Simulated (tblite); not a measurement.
Polarizability calculation, with input and output: AlBNH4OF

- system: AlBNH4OF, SMILES OB(F)[NH][AlH2]
- method: GFN1-xTB, U-SCC, ddCPCM solvent (tblite 0.8.0)

The geometry: force field.

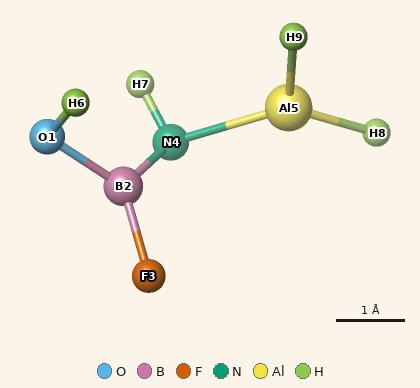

*The input geometry (ball-and-stick view, seen at a tilt; atoms are numbered from 1 in the order of the input). Sticks mark near contacts.*

Bond lengths as drawn: Al–H 1.56 to 1.65 Å, Al–N 1.96 Å, B–F 1.48 Å, B–N 1.52 Å, B–O 1.46 Å, H–N 1.01 Å and H–O 1.04 Å.

The input (job.py)
```python
# GFN1-xTB finite-field polarizability
import json
import numpy as np
from tblite.interface import Calculator
from tblite.library import ffi
from tblite.interface import symbols_to_numbers

symbols = list(map(str, np.loadtxt("start.xyz", skiprows=2, usecols=0, dtype=str, ndmin=1)))
numbers = np.array(symbols_to_numbers(symbols))
positions = np.loadtxt("start.xyz", skiprows=2, usecols=(1, 2, 3), ndmin=2) / 0.5291772

def dipole(field):
    calc = Calculator("GFN1-xTB", numbers, positions, charge=0, uhf=0)
    calc.set("verbosity", 0)
    calc.set("accuracy", 0.01)
    calc.add("spin-polarization", 1.0)
    calc.add("ddX-solvation", 32.7, "cpcm")
    calc.add("electric-field", ffi.new("double[3]", list(field)))
    return calc.singlepoint()

F = 0.0005  # field step, atomic units
result = dipole([0.0, 0.0, 0.0])
alpha = np.array([(dipole(F * v).get('dipole') - dipole(-F * v).get('dipole')) / (2 * F) for v in np.eye(3)])
print(f"E = {result.get('energy'):.8f} Eh")
print("polarizability tensor (bohr^3)")
for row in alpha:
    print("".join(f"{v:12.4f}" for v in row))
w = np.linalg.eigvalsh((alpha + alpha.T) / 2)
print("principal values", np.round(w, 3), " isotropic %.3f" % w.mean())
out = {k: np.asarray(result.get(k)).tolist() for k in ("energy", "gradient", "charges", "dipole", "orbital-energies", "orbital-occupations")}
out.update(symbols=symbols, positions=(positions * 0.529177210903).tolist(), alpha=alpha.tolist())
json.dump(out, open("results.json", "w"))
```

File start.xyz
```
9
start geometry
O      1.308600     1.455600    -0.915800
B      0.400700     0.325200    -1.098500
F     -0.628000     0.317900    -2.155900
N      0.639800    -0.869100    -0.186800
Al    -0.913700    -0.886200     1.010100
H      0.768400     2.094100    -0.292000
H      1.439600    -0.711100     0.409100
H     -1.729900    -2.194500     1.237000
H     -1.196900     0.421900     1.975600
```

Run on 1 thread of Arm Neoverse V2, 24 GiB of memory available, shared host.

Command:
```bash
python job.py
```

Log
```
E = -17.98096462 Eh
polarizability tensor (bohr^3)
     44.6264      5.0910     -4.6297
      5.0911     52.6377     -5.2024
     -4.6297     -5.2024     49.8527
principal values [41.454 45.917 59.746]  isotropic 49.039
```

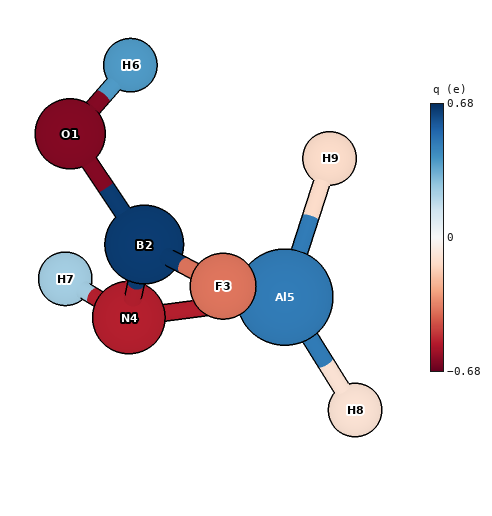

*Mulliken charges, as the colour of each atom (ball-and-stick view, seen at a tilt; atoms are numbered from 1 in the order of the input).*

By element: O −0.62, B +0.64, F −0.36, N −0.53, Al +0.48 and H −0.13 to +0.38 e.

Key numbers

| quantity | value |
| --- | --- |
| outcome | converged |
| total energy | −17.980965 hartree |
| basis functions | 33 |
| largest force | 3.553 eV/Å |
| HOMO | −11.25 eV |
| LUMO | −6.47 eV |
| dipole moment | 4.52 D |
| wall time | 0.82 s |
| peak memory | 0.069 GiB |
